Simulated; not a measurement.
# Barium, hcp: HSE06 at the PBE geometry

How do the levels change when part of the exchange is made exact, and what does it cost? Spin polarisation is left out. The cell comes from an earlier PBE relaxation. Exact exchange is dear, so the k-mesh is coarse, and PBE is run on the same mesh for comparison.

Computed with an electronic-structure code (DFT, plane waves (420 eV) with PBE-made PAW files, scalar-relativistic; functionals as named at each step, unless a step says otherwise).

### Step 1. The system as given

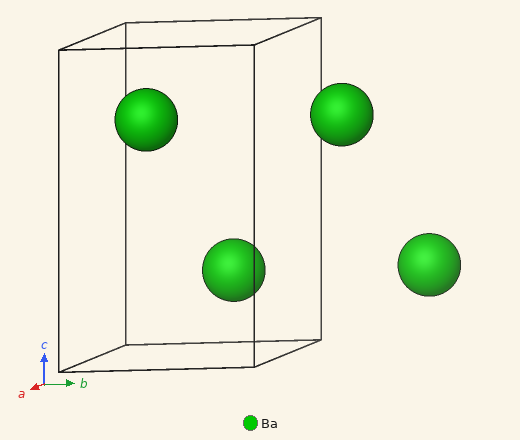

The structure, seen slightly off an axis (barium green). 1×2×1 cells are drawn. Any atoms on the faces are drawn again on the opposite ones.

As a file:

```
Ba
1.0
     4.47844    0.00000    0.00000
    -2.23922    3.87844    0.00000
     0.00000    0.00000    7.33911
Ba
2
Direct
  0.33333 0.66667 0.25000
  0.66667 0.33333 0.75000
```

### Step 2. PBE, coarse mesh

The run with PBE.

input.yaml

```yaml
crystal:
  lattice:
    - [4.4784370925, 0.0, 0.0]
    - [-2.2392185462, 3.8784402913, 0.0]
    - [0.0, 0.0, 7.3391124806]
  atoms:
    - { symbol: Ba, position: [0.3333333333, 0.6666666667, 0.25] }
    - { symbol: Ba, position: [0.6666666667, 0.3333333333, 0.75] }
hamiltonian:
  xc: pbe
  pseudopotentials:
    kind: paw
    paw:
      Ba: "pseudopotentials/Ba.paw"
basis:
  ecutwfc: 420
  fft_grid_basis: typed
kpoints:
  mp_grid: { grid: [4, 4, 3], shift: [0, 0, 0] }
magnetization:
  spin_polarized: false
scf:
  occupations: { method: fermi_dirac, width: 0.1 }
```

Run with:

```
> dft run input.yaml --threads 4 --pin off --max-ram 8192MiB --backend cpu --events-out ev --progress --plain --runs-dir out
```

The log of the run, shortened:

```text
Warning: RAYON_NUM_THREADS=4 ignored (pool sized by the plan → 4); use --threads N
[...]
Pseudopotentials: kind: paw
Pseudopotential: Ba, paw, valence charge 10, recommended cutoff 420 eV (normal), <dir>
Functional definition: PBE
[...]
Crystal: 2 atoms, lattice volume = 127.476 Å³
Basis set: ecut = 420 eV, 2539 PW (Γ)
Bands: 14, of which v1, the nominal top of the filled ones, is band 10 counted from 1 (9 counted from 0)
Symmetry: 24 space group operations
Space group: P63/mmc (ITA 194), of the structure as read, at distance tolerance 5.0e-5 Å
k-points: 8 of 48
[...]
SCF iter   1: F=—  HF=-11899.124931 eV  |F-HF|=—  |Δ(HF+E_count)|=         —  Δρ=1.71e-3  dr2=8.56e-3  ethr=1.77e-3  ⟨swp⟩=7.0  Hψ=761  notcnv=0
[...]
SCF iter   6: F=-11899.123656 eV  HF=-11899.123656 eV  |F-HF|=9.00e-9  |Δ(HF+E_count)|=   1.91e-7  Δρ=3.23e-6  dr2=1.50e-8  ethr=5.00e-10  ⟨swp⟩=3.0  Hψ=295  notcnv=0
[...]
SCF converged after 6 iterations
Free energy (F): -11899.123656 eV
[...]
E sigma→0 (E₀):  -11899.081058 eV
Entropy (-TS):   -0.085196 eV (-42.598 meV/atom)
Fermi energy:    5.764229 eV
[...]
```

Run time: 0.29 s. Hardware: 4 threads of Arm Neoverse V2, shared host; peak memory 0.32 GiB.

### Step 3. HSE06, coarse mesh

The run with HSE06.

Edit input.yaml of step 2 so:

```diff
@@ -9,3 +9,3 @@
 hamiltonian:
-  xc: pbe
+  xc: hse06
   pseudopotentials:
```

Run with:

```
> dft run input.yaml --threads 4 --pin off --max-ram 8192MiB --backend cpu --events-out ev --progress --plain --runs-dir out
```

The log of the run, shortened:

```text
Warning: RAYON_NUM_THREADS=4 ignored (pool sized by the plan → 4); use --threads N
[...]
[... 2 set-up lines as earlier in the session ...]
Functional definition: HSE06
[...]
Crystal: 2 atoms, lattice volume = 127.476 Å³
Basis set: ecut = 420 eV, 2539 PW (Γ)
Bands: 14, of which v1, the nominal top of the filled ones, is band 10 counted from 1 (9 counted from 0)
[... 2 set-up lines as earlier in the session ...]
k-points: 8 of 48
[...]
SCF iter   1: F=—  HF=-11899.122955 eV  |F-HF|=—  |Δ(HF+E_count)|=         —  Δρ=1.75e-3  dr2=8.70e-3  ethr=1.77e-3  ⟨swp⟩=17.0  Hψ=804  notcnv=1
[...]
Frozen-core exchange: fock
[...]
SCF 2 stopped early in 6 iterations: F = -11908.667349 eV  dr2 = 5.92e-6
hybrid outer 1: dexx = +7.526e-3 eV, tail = 1.58e-5 eV
[...]
Frozen-core exchange: fock
[...]
hybrid SCF converged: 2 outer / 10 inner (+9 warm-up), last move |dexx| = 1.66e-7 eV, tail = 6.19e-8 eV
Stability not checked: this state was not tested for a lower state beside it, because the functional holds exact exchange (a hybrid, or Hartree-Fock), whose exchange loop this test does not read (fock_operator; see scf.lower_state_search)
Free energy (F): -11908.667372 eV
Frozen-core exchange: fock
[...]
E sigma→0 (E₀):  -11908.636175 eV
Entropy (-TS):   -0.062394 eV (-31.197 meV/atom)
Fermi energy:    5.881925 eV
[...]
--- Band table (eV; the first three rows and the last of 8) ---
  k-point 0: bands = ["-25.4919", "-25.4493", "-9.8462", "-9.4367", "-9.4367", "-9.3761", "-9.3761", "-9.3595", "2.5154", "4.8228", "6.7999", "7.9848", "7.9866"]
[...]
  guard bands above this table: 1 of the run's 14 bands, where the rule asks 2: the bands that hold charge and the lowest empty level above them stay in the table. The solve was not asked for them (output.publish_guard_bands: true or output.eigenvalues: true publishes all)
```

Run time: 5.4 s. Hardware: 4 threads of Arm Neoverse V2, shared host; peak memory 1.3 GiB.

### Step 4. The functionals compared

```tsv
functional	gap on the mesh	Fermi energy (eV)	SCF cycles	exchange loops	CPU time
PBE	none (levels filled in part)	5.764	6	-	0.8 s
HSE06	none (levels filled in part)	5.882	19	2	17 s
```

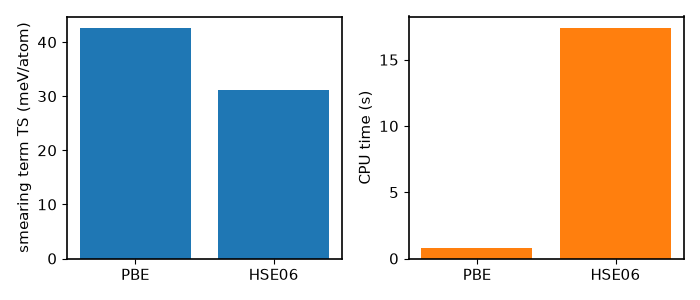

Smearing term and CPU time by functional.

### Step 5. Summary of results

| quantity | value |
| --- | --- |
| PBE: gap | none (levels filled in part) |
| HSE06: gap | none (levels filled in part) |
| HSE06: SCF cycles, exchange loops | 19, 2 |
| HSE06: CPU time over that of PBE | 22 |
| HSE06: relative to bcc | +10 meV/atom |

What this shows: Neither PBE nor HSE06 shows a clean gap on this mesh. HSE06 cost 22 times the CPU time of PBE. The exchange operator of HSE06 was renewed in 2 outer loops. The dense-mesh value adds +15.0 meV/atom, the change that PBE shows between the coarse mesh and its own dense run (not shown). Under HSE06 it lies 10 meV/atom above bcc (computed apart in the same way); on such meshes a few tens of meV are uncertain for metals. The total energies in the logs cannot be compared from one functional to another.
